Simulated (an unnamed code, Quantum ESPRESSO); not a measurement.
# Complex bands of CdF2, fluorite type, lattice constant set to 5.538 Å, part 4 of 4

Wanted: the complex band structure of CdF2, fluorite type, lattice constant set to 5.538 Å, as for a tunnel barrier.

Quantum ESPRESSO 7.5; plane-wave DFT, LDA, GBRV ultrasoft pseudopotentials; cross-check by the unnamed code with PAW datasets.

So far. Step 2 (Self-consistent run): The run needed 9 iterations to bring the estimated error under 1e-09 Ry. Step 5 (Complex band structure, with ikind = 1): The message: “do_cond (1): different cut-offs on left lead and scattering region”. ikind = 1 needs a scattering region, which this input doesn't give; ikind = 0 solves the crystal alone.

### 6. Cross-check with the unnamed code

As a check, the same structure is run in the unnamed code.

Level of this step: plane-wave DFT, LDA, unnamed-code PAW (unnamed code).

Input file input.yaml:

```yaml
crystal:
  lattice:
    - [3.9159573542, 0.0, 0.0]
    - [0.0, 3.9159573542, 0.0]
    - [0.0, 0.0, 5.538]
  atoms:
    - { symbol: Cd, position: [0.0, 0.0, 0.0] }
    - { symbol: F, position: [0.5, 0.0, 0.25] }
    - { symbol: F, position: [0.0, 0.5, 0.25] }
    - { symbol: Cd, position: [0.5, 0.5, 0.5] }
    - { symbol: F, position: [0.5, 0.0, 0.75] }
    - { symbol: F, position: [0.0, 0.5, 0.75] }
kpoints:
  mp_grid: { grid: [6, 6, 6] }
hamiltonian:
  xc: lda
scf:
  occupations: { method: fixed }
  convergence: { dr2_threshold: 1.0e-09 }
output:
  transmission:
    leads: [[0, 0]]
    kpoints: [[0, 0], [0.5, 0], [0.5, 0.5], [0.25, 0]]
    e_range: [-2.1, 9.9]
    de: 0.3
```

Run with:

```sh
dft run input.yaml --threads 2 --pin off --max-ram 4096MiB --backend cpu --events-out ev --progress --plain --runs-dir out
```

Numbers of over 12 decimals in the logs are rounded to 6 here.

What it wrote:

```text
Engine: dft, x86_64-unknown-linux-gnu
Pseudopotentials: kind: paw
Pseudopotential: Cd, paw, valence charge 20, recommended cutoff 420 eV (normal), Cd.paw
Pseudopotential: F, paw, valence charge 7, recommended cutoff 420 eV (normal), F.paw
Functional definition: SPW92
  exchange = slater_x
  correlation = pw_c
Crystal: 6 atoms, lattice volume = 84.924 Å³
Basis set: ecut = 420 eV, 1675 PW (Γ)
Bands: 41, of which v1, the nominal top of the filled ones, is band 34 counted from 1 (33 counted from 0)
Symmetry: 32 space group operations
Space group: Fm-3m (ITA 225), of the structure as read, at distance tolerance 4.4e-5 Å
k-points: 40 of 216
Non-local potential: Cd, projectors of the file, l = 0: 3, l = 1: 2, l = 2: 2, l = 3: 1
Non-local potential: F, projectors of the file, l = 0: 2, l = 1: 2, l = 2: 1
PAW form: soft (Blöchl's): semilocal exchange-correlation on the pseudo side does not see the compensation charge
PAW frozen core: Cd, regenerated for the run's functional, and the local potential with it (the file was generated under x = pbe(κ = 0.804, μ = 0.219515), c = pbe(β = 0.066725))
PAW frozen core: F, regenerated for the run's functional, and the local potential with it (the file was generated under x = pbe(κ = 0.804, μ = 0.219515), c = pbe(β = 0.066725))
PAW one-centre angular grid: Cd, 590 points (default); XC on 64 Gauss nodes
PAW one-centre angular grid: F, 110 points (default); XC on 64 Gauss nodes
Initial density: superposition of atomic densities (neutral atoms: chi_scale 0, normalization atom), corrected by the library's trained network
Initial wavefunctions: pseudopotential atomic-orbital guess
Functional: x = slater, c = lda
SCF iter   1: F=—  HF=-19412.344299 eV  |F-HF|=—  |Δ(HF+E_count)|=         —  Δρ=2.37e-2  dr2=3.48e-1  ethr=1.77e-3  ⟨swp⟩=4.0  Hψ=5110  notcnv=0  defer=194
preconditioner: auto → Resta (q_TF=auto, 2.629 Å⁻¹)  ε∞=4.8  [insulator: Δε(μ)=2.216 eV  Ē_g=14.957 eV  n_scr=28 (ndim 8)  ℏωp=29.1 eV  f_vac=0.150  ε∞_Penn≈4.8]
SCF iter   2: F=—  HF=-19412.246691 eV  |F-HF|=—  |Δ(HF+E_count)|=   9.76e-2  Δρ=5.96e-3  dr2=1.20e-2  ethr=5.12e-4  ⟨swp⟩=2.2  Hψ=2882  notcnv=0  defer=200
SCF iter   3: F=—  HF=-19412.243559 eV  |F-HF|=—  |Δ(HF+E_count)|=   3.13e-3  Δρ=2.45e-3  dr2=3.28e-3  ethr=1.77e-5  ⟨swp⟩=2.5  Hψ=2451  notcnv=0  defer=200
SCF iter   4: F=—  HF=-19412.242910 eV  |F-HF|=—  |Δ(HF+E_count)|=   6.49e-4  Δρ=1.24e-3  dr2=9.94e-4  ethr=4.82e-6  ⟨swp⟩=1.0  Hψ=1533  notcnv=0  defer=127
SCF iter   5: F=—  HF=-19412.242642 eV  |F-HF|=—  |Δ(HF+E_count)|=   2.68e-4  Δρ=2.61e-4  dr2=6.72e-5  ethr=1.46e-6  ⟨swp⟩=2.0  Hψ=1933  notcnv=0  defer=111
SCF iter   6: F=—  HF=-19412.242639 eV  |F-HF|=—  |Δ(HF+E_count)|=   2.27e-6  Δρ=3.91e-5  dr2=1.92e-6  ethr=9.88e-8  ⟨swp⟩=2.5  Hψ=2165  notcnv=0  defer=107
SCF iter   7: F=—  HF=-19412.242640 eV  |F-HF|=—  |Δ(HF+E_count)|=   1.79e-7  Δρ=5.65e-6  dr2=2.36e-8  ethr=2.82e-9  ⟨swp⟩=2.0  Hψ=2167  notcnv=0  defer=107
SCF iter   8: F=-19412.242640 eV  HF=-19412.242640 eV  |F-HF|=3.24e-10  |Δ(HF+E_count)|=   4.01e-8  Δρ=6.38e-7  dr2=2.10e-10  ethr=1.47e-12  ⟨swp⟩=6.7  Hψ=6067  notcnv=0
SCF 1 converged in 8 iterations: F = -19412.242640 eV  dr2 = 2.10e-10
  greatest PAW one-centre occupation: 1.000 electrons in one spin orbital (limit 2), on the Cd atom at site 3 (counted from 0), in its partial waves of l = 0
transmission: 10 of 40 steps passed
transmission: 20 of 40 steps passed
transmission: 30 of 40 steps passed
transmission: 40 of 40 steps passed
SCF converged after 8 iterations
Free energy (F): -19412.242640 eV
Harris-Foulkes:  -19412.242640 eV  (|F-HF|=3.24e-10)
Internal energy: -19412.242640 eV  (E = F + TS)
E sigma→0 (E₀):  -19412.242640 eV
Fermi energy:    4.800737 eV
--- Per-component energies (eV) ---
  E_band       = -1062.981498
  E_kinetic    = 1822.741983
  E_local      = -8799.425656  (includes V_loc(G=0)·N_el)
  E_nonlocal   = 390.995178
  E_hartree    = 3860.667134
  E_xc         = -657.156563
  E_vxc        = -838.991343  (∫ρ·V_xc dr)
  E_paw        = -8649.863223  (= ΣΔE_a)
  E_vpaw       = -1359.644436  (= ΣTr[D̂ρ^β])
  E_aug_tail   = 0.007936  (compensation charges beyond the density's cutoff)
  E_ewald      = -7382.195572
  E_core_change = 1.986145  (= ΣΔE_core)
  E_smearing   = -0.000000  (= −TS)
  E_closure    = 0.000000  (closes the sum)
  Σ components = -19412.242640   (vs F -19412.242640, Δ=0.00e0)
--- Band table (eV; the first three rows and the last of 40) ---
  k-point 0: bands = [... 30 lower, 4.2318, 4.4128, 4.7208, 4.7208, 7.3251, 11.8876, 13.7297, 16.1112, ... 3 higher]
  k-point 1: bands = [... 30 lower, 4.2899, 4.3959, 4.6926, 4.6926, 7.6701, 11.4297, 13.8456, 16.2905, ... 3 higher]
  k-point 2: bands = [... 30 lower, 4.3920, 4.3920, 4.6147, 4.6147, 8.4670, 10.4796, 14.1761, 15.4712, ... 3 higher]
  k-point 39: bands = [... 30 lower, 4.3292, 4.3292, 4.8007, 4.8007, 11.9438, 11.9438, 15.6161, 15.6161, ... 3 higher]
--- Transmission ---
  basis      : 137 plane waves across, 10 finite elements along
  points     : 4, as listed
  energies   : 41 from -2.100000 to 9.900000 eV about the Fermi level, 0.300000 eV apart; the leads are filled to 1.262168 eV, and channels, transmission and decay are at 1.200000 eV
  crystal 0  : F4Cd2, at the sites [0, 0], period 5.5380 Å: whole cells are its period
    offset         : up to 0.0000 Å between an atom of the period and one for which it stands
    channels       : 0.000000e0 a spin
    conductance    : none, the energies end too early or step too widely for 300 K: set another output.transmission.e_range or a lower de, or, where they end at an eighth of basis.ecutwfc, a higher one
    slowest decay  : 0.2784 /Å at (0.0000, 0.0000)
```

The job ended after 22 s (2 threads of Intel Xeon Platinum 8488C (Sapphire Rapids), shared host; peak memory 0.52 GiB; 30 s of CPU time).

This step gave:

- free energy: -19412.2426 eV
- gap by band count: 2.524 eV
- symmetry operations: 32
- slowest decay at the grid energy nearest mid-gap: 0.2784 Å⁻¹
- peak of the smallest κ at the zone centre: 0.2860 Å⁻¹
- energy of the peak at the zone centre: 0.9 eV
- peak of the smallest κ at (1/2, 0): 0.6090 Å⁻¹
- peak of the smallest κ at (1/2, 1/2): 0.5654 Å⁻¹
- peak of the smallest κ at (1/4, 0): 0.4013 Å⁻¹
- valence top, on the run's zero: 4.801 eV

K across = (0, 0) in the cell's reciprocal vectors; values within 0.0025 1/Å of each other count once, columns are sorted by size at each energy, a dash where no further value was kept. Table of Im kz of the slowest decaying states by energy, zero at the highest filled level of the SCF mesh:

| energy (eV) | decay 1 (Å⁻¹) | decay 2 (Å⁻¹) | decay 3 (Å⁻¹) |
| --- | --- | --- | --- |
| -2.10 | 0.826 | 1.06 | 1.16 |
| -0.90 | 0.671 | 1.15 | 1.19 |
| 0.00 | 0.252 | 0.307 | 0.517 |
| 0.90 | 0.286 | 0.662 | 0.820 |
| 2.10 | 0.187 | 0.774 | 0.899 |
| 3.00 | 0.823 | 0.930 | 1.18 |
| 3.90 | 0.851 | 0.949 | 1.19 |
| 5.10 | 0.864 | 0.960 | 1.19 |
| 6.00 | 0.858 | 0.962 | 1.18 |
| 6.90 | 0.839 | 0.957 | 0.966 |
| 8.10 | 0.218 | 0.559 | 0.793 |
| 9.00 | 0.266 | 0.738 | 0.927 |

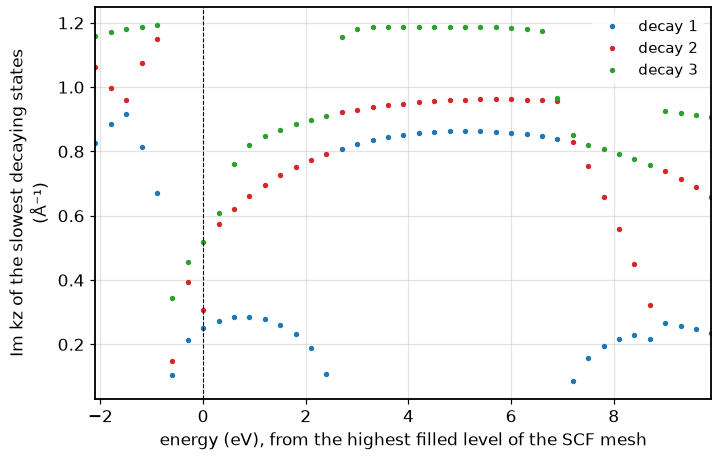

Im kz of the slowest decaying states against energy.

K across = (0, 0) in the cell's reciprocal vectors. Re kz of states that move upwards against energy, zero at the highest filled level of the SCF mesh:

| energy (eV) | channel 1 (Å⁻¹) | channel 2 (Å⁻¹) | channel 3 (Å⁻¹) |
| --- | --- | --- | --- |
| -2.10 | -0.500 | 0.392 | 0.392 |
| -1.50 | -0.483 | -0.483 | -0.316 |
| -0.60 | - | - | - |
| 0.00 | - | - | - |
| 0.60 | - | - | - |
| 1.50 | - | - | - |
| 2.10 | - | - | - |
| 2.70 | 0.132 | - | - |
| 3.60 | 0.365 | - | - |
| 4.20 | 0.484 | - | - |
| 5.10 | -0.484 | - | - |
| 5.70 | -0.374 | - | - |
| 6.30 | -0.260 | - | - |
| 7.20 | - | - | - |
| 7.80 | - | - | - |
| 8.40 | - | - | - |
| 9.30 | 0.344 | - | - |
| 9.90 | 0.561 | - | - |

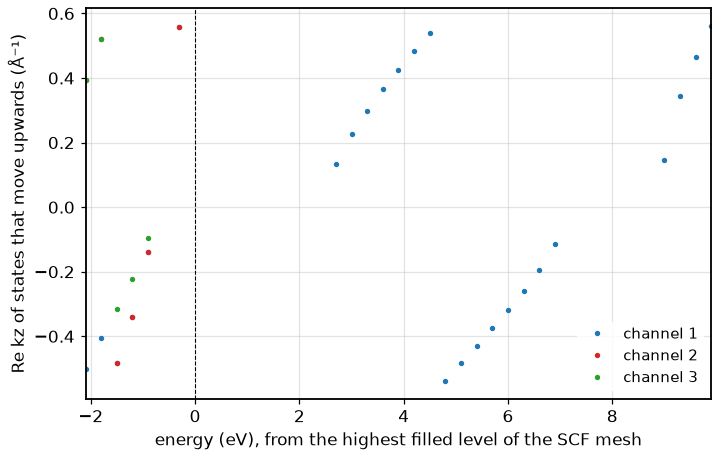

Re kz of states that move upwards against energy.

K across = (1/2, 0) in the cell's reciprocal vectors; values within 0.0025 1/Å of each other count once, columns are sorted by size at each energy, a dash where no further value was kept. Im kz of the slowest decaying states against energy, zero at the highest filled level of the SCF mesh:

| energy (eV) | decay 1 (Å⁻¹) | decay 2 (Å⁻¹) | decay 3 (Å⁻¹) |
| --- | --- | --- | --- |
| -2.10 | 0.150 | 0.290 | 0.654 |
| -1.50 | 0.469 | 1.41 | - |
| -0.60 | 0.372 | 0.619 | 1.41 |
| 0.00 | 0.351 | 0.723 | 0.738 |
| 0.60 | 0.482 | 0.874 | 0.971 |
| 1.50 | 0.568 | 0.983 | 1.23 |
| 2.10 | 0.596 | 1.03 | 1.26 |
| 2.70 | 0.608 | 1.06 | 1.23 |
| 3.60 | 0.598 | 1.10 | 1.18 |
| 4.20 | 0.569 | 1.11 | 1.14 |
| 5.10 | 0.466 | 1.09 | 1.12 |
| 5.70 | 0.293 | 1.06 | 1.13 |
| 6.30 | 1.05 | 1.13 | 1.23 |
| 7.20 | 0.325 | 1.07 | 1.12 |
| 7.80 | 0.289 | 1.10 | 1.11 |
| 8.40 | 0.136 | 1.10 | - |
| 9.30 | 1.02 | 1.07 | 1.22 |
| 9.90 | 0.133 | 0.976 | 1.05 |

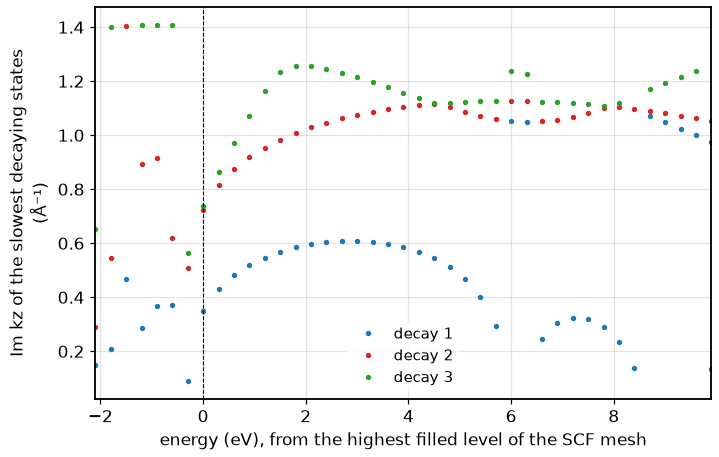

Im kz of the slowest decaying states against energy.

K across = (1/2, 1/2) in the cell's reciprocal vectors; values within 0.0025 1/Å of each other count once, columns are sorted by size at each energy, a dash where no further value was kept. Table of Im kz of the slowest decaying states by energy, zero at the highest filled level of the SCF mesh:

| energy (eV) | decay 1 (Å⁻¹) | decay 2 (Å⁻¹) | decay 3 (Å⁻¹) |
| --- | --- | --- | --- |
| -2.10 | 0.556 | 1.05 | 1.24 |
| -1.50 | 0.930 | 1.04 | - |
| -0.60 | 0.438 | 1.16 | - |
| 0.00 | 0.0389 | 0.119 | 1.01 |
| 0.60 | 0.326 | 0.806 | 0.985 |
| 1.50 | 0.454 | 0.968 | 1.08 |
| 2.10 | 0.503 | 0.957 | 1.19 |
| 2.70 | 0.535 | 0.944 | 1.27 |
| 3.60 | 0.561 | 0.919 | 1.36 |
| 4.20 | 0.565 | 0.897 | 1.41 |
| 5.10 | 0.555 | 0.848 | 1.37 |
| 5.70 | 0.536 | 0.797 | 1.30 |
| 6.30 | 0.507 | 0.711 | 1.23 |
| 7.20 | 0.324 | 0.438 | 1.10 |
| 7.80 | 0.368 | 0.721 | 1.01 |
| 8.40 | 0.261 | 0.836 | 0.932 |
| 9.30 | 0.715 | 1.00 | 1.20 |
| 9.90 | 0.566 | 1.07 | 1.18 |

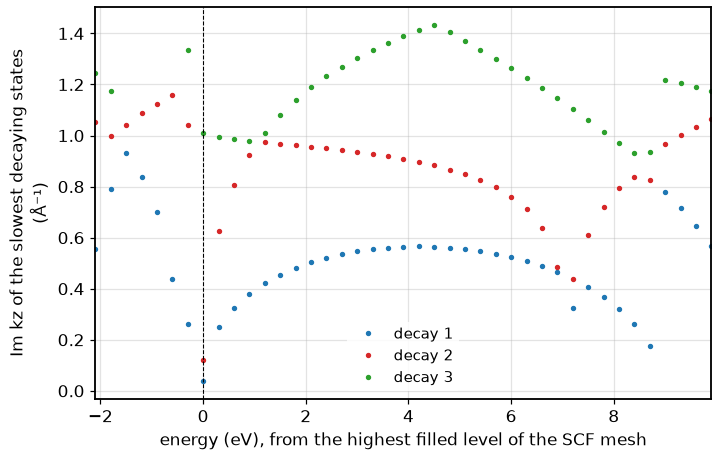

Im kz of the slowest decaying states against energy.

K across = (1/4, 0) in the cell's reciprocal vectors; values within 0.0025 1/Å of each other count once, columns are sorted by size at each energy, a dash where no further value was kept. Table of Im kz of the slowest decaying states by energy, zero at the highest filled level of the SCF mesh:

| energy (eV) | decay 1 (Å⁻¹) | decay 2 (Å⁻¹) | decay 3 (Å⁻¹) |
| --- | --- | --- | --- |
| -2.10 | 0.523 | 0.748 | 1.27 |
| -1.20 | 0.0322 | 0.350 | 0.624 |
| -0.30 | 0.207 | 0.523 | 0.850 |
| 0.00 | 0.296 | 0.390 | 0.500 |
| 0.60 | 0.370 | 0.585 | 0.695 |
| 1.50 | 0.401 | 0.714 | 0.797 |
| 2.40 | 0.371 | 0.781 | 0.862 |
| 3.30 | 0.256 | 0.820 | 0.902 |
| 4.50 | 0.843 | 0.930 | 0.967 |
| 5.40 | 0.842 | 0.934 | 0.973 |
| 6.30 | 0.819 | 0.927 | 0.972 |
| 7.20 | 0.155 | 0.724 | 0.909 |
| 8.10 | 0.416 | 0.879 | 0.922 |
| 9.00 | 0.209 | 0.834 | 0.859 |
| 9.90 | 0.771 | 0.806 | 0.919 |

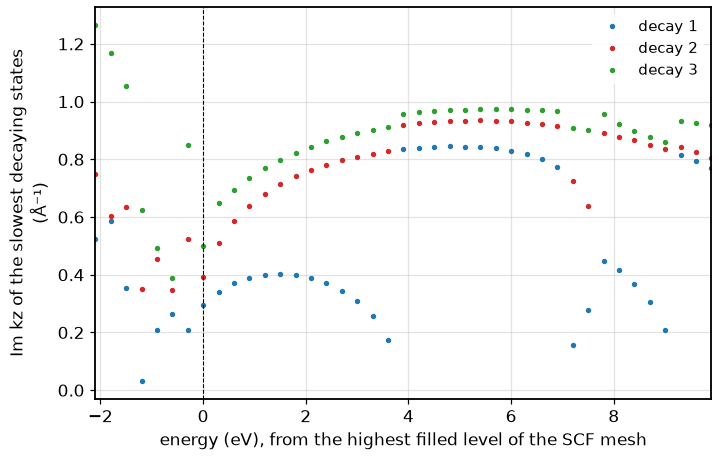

Im kz of the slowest decaying states, plotted against energy.

### 7. The arithmetic

T falls as exp(−2κd). With κ = 0.272 1/Å, 10 Å of barrier pass exp(−2 × 0.272 × 10) = 0.0044 of that channel, interfaces aside.

### 8. Results

| Item | Value |
| --- | --- |
| gap on the SCF mesh | 2.48 eV |
| smallest κ at mid-gap among the four k points, at the zone centre | 0.272 Å⁻¹ |
| peak of the smallest κ in the stop band at the zone centre | 0.283 Å⁻¹ |
| peak of the smallest κ in the stop band at (1/2, 0) | 0.608 Å⁻¹ |
| peak of the smallest κ in the stop band at (1/2, 1/2) | 0.561 Å⁻¹ |
| peak of the smallest κ in the stop band at (1/4, 0) | 0.399 Å⁻¹ |
| energy of the peak at the zone centre, over the highest filled level | 0.60 eV |
| peak at the zone centre by the unnamed code | 0.286 Å⁻¹ |

In words: With a gap of 2.48 eV on the mesh, the smallest κ at mid-gap among the four k points, at the zone centre is 0.272 Å⁻¹ (LDA, GBRV ultrasoft). For a barrier with the Fermi level at mid-gap the slowest state found, at the zone centre, loses a factor of ten in probability every 4.2 Å or so. Stop bands away from the zone centre are mostly wider than the gap, so their peaks can lie above the conduction bottom. At the zone centre pwcond's peak is 0.283 and the unnamed code's 0.286 1/Å, 1 % apart. The cell is the a/√2 one, turned by 45°, with two primitive cells, so X along [001] folds onto kz = 0. A semilocal gap is too small, often by a third to a half and by more in narrow-gap crystals, so real barriers decay faster. Spin-orbit coupling is left out; depending on the atoms that carry the levels of interest, it can split and shift them by tens to hundreds of meV.

[Logs are printed without paths, hosts, clocks, repeated set-up lines and the standing remarks that a program may print on its own settings, such as how far it seeks lower states.]

[Hosts, paths, dates, database ids (printed as entryN), source tags and the programs' standing remarks are cut or masked in the printed files.]

[Maps of the electrostatic potential energy from the unnamed code leave out the sawtooth potential of an applied field or a dipole correction, so their vacuum need not be flat; planar profiles and work functions include it.]
